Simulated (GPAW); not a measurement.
# A GW run on InP (honeycomb monolayer) in GPAW, with inputs changed

What do changed inputs do to GW on InP (honeycomb monolayer)?

Program: GPAW 26.7.0. Level of theory: LDA and many-body steps on it, plane waves. Results are calculated unless marked as measured.

## Step 1: The structure

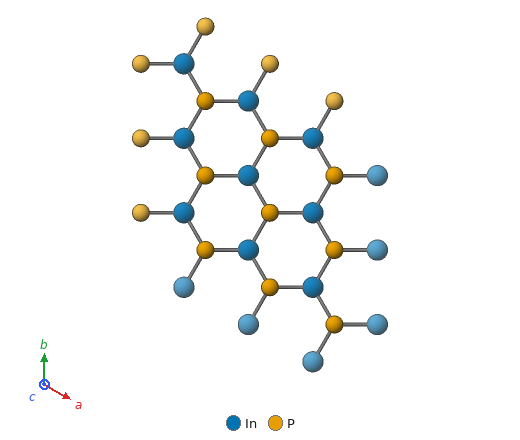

Start, viewed from above; indium blue, phosphorus orange. 3×3×1 cells are drawn. Some periodic images of atoms are drawn too.

The cell holds 2 atoms: 1 In and 1 P. Cell: a = 4.130 Å, b = 4.130 Å, c = 11.400 Å, α = 90.0°, β = 90.0°, γ = 120.0°. Vacuum lies along c.

Structure file:

```xyz
2
Lattice="4.1299 0.0000 0.0000 -2.0650 3.5766 0.0000 0.0000 0.0000 11.4000" Properties=species:S:1:pos:R:3
In    0.0000    2.3844    5.4666
P     2.0650    1.1922    5.9338
```

The structure was relaxed with LDA. The runs that relaxed it are not among those shown.

## Step 2: Base

This step: GPAW 26.7.0; G0W0 on LDA, plane waves, PAW.

G0W0 replaces the xc potential by the self-energy, built once from these orbitals. Only a window of levels is corrected, while the sums run over the empty bands that the input names.

Contents of run.py:

```python
import json
import numpy as np
from gpaw.mpi import world
from gpaw.response.g0w0 import G0W0

gw = G0W0('full.gpw',
    filename='gw',
    kpts=[0, 4],
    bands=(7, 11),
    ecut=24,
    nbands=44,
    truncation='2D',
    integrate_gamma='sphere',
    q0_correction=True,
    frequencies={'type': 'nonlinear', 'domega0': 0.15, 'omega2': 15.0},
    eta=0.1,
    nblocksmax=True)
gw.calculate()
res = {mode: {k: v for k, v in r.items() if k != 'sigma_eskwn'}
       for mode, r in gw.all_results.items()}

if world.rank == 0:
    with open('result.json', 'w') as f:
        json.dump(res, f, default=lambda x: x.tolist())
```

The run is started by

```bash
mpirun -n 8 gpaw python run.py
```

Numbers of over 12 decimals in the logs are rounded to 6 here.

The log of the run:

```text
Using integrator: PointIntegrator
NonLinearFrequencyDescriptor(from 0.000 to 36.387 eV, 122 points)
Nonperiodic BCs:  [False False  True]
Using integrator: PointIntegrator
NonLinearFrequencyDescriptor(from 0.000 to 36.387 eV, 122 points)
Nonperiodic BCs:  [False False  True]
Applying analytical 2D correction to W:
    Evaluating Gamma point contribution to W on a 17x17x1 grid
  ___  _ _ _
 |   || | | |
 | | || | | |
 |__ ||_____|
 |___|

BZ k-points: Symmetries present (total): 6

  [... matrices ...]
36 k-points: 6 x 6 x 1 Monkhorst-Pack grid + [1/12,1/12,0.000000]
7 k-points in the irreducible part of the Brillouin zone
       k-points in crystal coordinates                weights
   0:     0.00000000    0.00000000    0.00000000          1/36
   1:     0.16666667    0.00000000    0.00000000          6/36
   2:     0.33333333   -0.16666667    0.00000000          6/36
   3:     0.33333333    0.00000000    0.00000000          6/36
   4:     0.33333333    0.33333333    0.00000000          2/36
   5:     0.50000000    0.33333333    0.00000000         12/36
   6:     0.50000000    0.50000000    0.00000000          3/36

Distributing spins, k-points and bands (1 x 2 x 4) over 2 processes
Number of blocks: 4

Quasi particle states:
k-points (IBZ indices): [0, 4]
Band range: (7, 11)
  [... matrices ...]
Computational parameters:
Plane wave cut-off: 24 eV
Number of bands: 44
Coulomb cutoff: 2D
Broadening: 0.1 eV

fxc modes: GW
Kernel: RPA
Using full-frequency real axis integration
Summing all q:

Calculating screened Coulomb potential
2D Coulomb truncation
NonLinearFrequencyDescriptor(from 0.000 to 36.387 eV, 122 points)
Removing empty qpoint cache files...

Calculating chi0 body with:
    Ground state adapter containing:
    Number of spins: 1
    Number of kpoints: 36
    Number of irreducible kpoints: 7
    Number of completely occupied states: 9
    Number of partially occupied states: 9
    Occupied states memory: 3.391479 M / cpu

    Linear response parametrization:
    q_c: [1.3877787807814457e-17, 1.3877787807814457e-17, 0.0]
    Number of frequency points: 122
    Planewave cutoff: 24.0
    Number of bands: 44
    Number of planewaves: 51
    Broadening (eta): 0.1
    comm.size: 8
    kncomm.size: 2
    blockcomm.size: 4

    Memory estimate of potentially large arrays:
        chi0_wGG: 1.210487 M / cpu
Integrating chi0 body.

Symmetries of q_c:
    Direct symmetries (Uq -> q): 6
    Indirect symmetries (TUq -> q): 6
In total 12 allowed symmetries.

  [... matrices ...]
7 groups of equivalent kpoints. 80.555556% reduction.

Integral kind: spectral function
Integrating chi0 head and wings.

Symmetries of q_c:
    Direct symmetries (Uq -> q): 6
    Indirect symmetries (TUq -> q): 6
In total 12 allowed symmetries.

  [... matrices ...]
7 groups of equivalent kpoints. 80.555556% reduction.

Integral kind: spectral function wings

Calculating chi0 body with:
    Ground state adapter containing:
    Number of spins: 1
    Number of kpoints: 36
    Number of irreducible kpoints: 7
    Number of completely occupied states: 9
    Number of partially occupied states: 9
[... the further q-points ...]

Results:
f:      Occupation numbers
eps:     KS-eigenvalues [eV]
vxc:     KS vxc [eV]
exx:     Exact exchange [eV]
sigma:   Self-energies [eV]
dsigma:  Self-energy derivatives
Z:       Renormalization factors
qp:      QP-energies [eV]

k-point 0 (0): (0.000, 0.000, 0.000)                GW
band       f     eps     vxc     exx   sigma  dsigma       Z      qp
                                                                   GW
   7   1.000  -2.657 -15.463 -16.998   1.695  -0.377   0.726  -2.541
   8   1.000  -2.657 -15.463 -16.998   1.695  -0.377   0.726  -2.541
   9   0.000  -1.307 -13.913  -9.840  -2.068  -0.362   0.734   0.165
  10   0.000   1.220  -6.666  -3.565  -2.098  -0.339   0.747   1.969

k-point 1 (4): (0.333, 0.333, 0.000)                GW
band       f     eps     vxc     exx   sigma  dsigma       Z      qp
                                                                   GW
   7   1.000  -5.631 -12.370 -15.181   2.615  -0.521   0.657  -5.760
   8   1.000  -2.501 -12.611 -14.402   1.654  -0.433   0.698  -2.597
   9   0.000  -0.384 -10.350  -6.453  -2.220  -0.385   0.722   0.826
  10   0.000   2.924  -7.673  -3.757  -2.779  -0.350   0.741   3.766
```

Wall time 15 s (8 MPI ranks of AMD EPYC 7R43, shared host); peak memory 2.4 GiB.

Numbers from this step:

```
G0W0 gap on the points computed              : 2.706 eV
least direct G0W0 gap on the computed points : 2.706 eV
Z at the valence top                         : 0.7261
Z at the conduction bottom                   : 0.7344
starting gap on the mesh                     : 1.194 eV
k of the valence top                         : 0, 0, 0
k of the conduction bottom                   : 0, 0, 0
```

The gap on the mesh goes from 1.19 eV to 2.71 eV, a correction of +1.51 eV.

## Step 3: Point off the mesh

Edit run.py of step 2 so:

```diff
@@ -7,6 +7,6 @@
     filename='gw',
-    kpts=[0, 4],
+    kpts=[[0.137, 0.291, 0]],
     bands=(7, 11),
-    ecut=24,
-    nbands=44,
+    ecut=32,
+    nbands=69,
     truncation='2D',
```

The run is started by

```bash
mpirun -n 8 gpaw python run.py
```

The log of the run:

```text

--- the script ended with ---
ValueError: Could not find k-point: [0.137, 0.291, 0]
```

The job ended after 14 s (8 MPI ranks; peak memory 1.5 GiB).

The run stopped with an error after 14 s.

The program's words: ValueError: Could not find k-point: [0.137, 0.291, 0]

The fault put into this input: point off the mesh.

## Step 4: Side by side

Times are wall times on 8 MPI ranks of AMD EPYC 7R43, shared host, good to a factor of about two.

| run | mesh | bands | screening cutoff (eV) | DFT gap (eV) | gap on the mesh (eV) | direct (eV) | time |
| --- | --- | --- | --- | --- | --- | --- | --- |
| base | 6×6×1 | 44 | 24 | 1.194 | 2.706 | 2.706 | 15 s |

## Step 5: Outcome

* base: 2.706 eV
* known limits: not at the basis limit; no spin-orbit coupling

Bands and cutoff are finite, so the gap is not at the basis limit. The miss can reach some tenths of an eV and take either sign; the mesh is an error of its own. These stock PAW sets were not made for GW. In the G0W0 run levels were corrected at 2 k points alone, so a gap called «on the mesh» is the least over those, and an edge elsewhere would be missed. Mesh or cutoff lie under what a gap needs, so these runs test behaviour and cost; their gaps are not to be quoted. The many-body steps are scalar-relativistic: spin-orbit coupling is not in them.

[Paths, hosts, dates, memory and timing lines, banners, echoed tables and standing remarks are left out of the program output.]

[Logs are printed without paths, hosts, clocks, repeated set-up lines and the standing remarks that a program may print on its own settings, such as how far it seeks lower states.]

[Runs of the session that timed out or met a known fault of the program may be left out.]

[Hosts, paths, dates, database ids (printed as entryN), source tags and the programs' standing remarks are cut or masked in the printed files.]
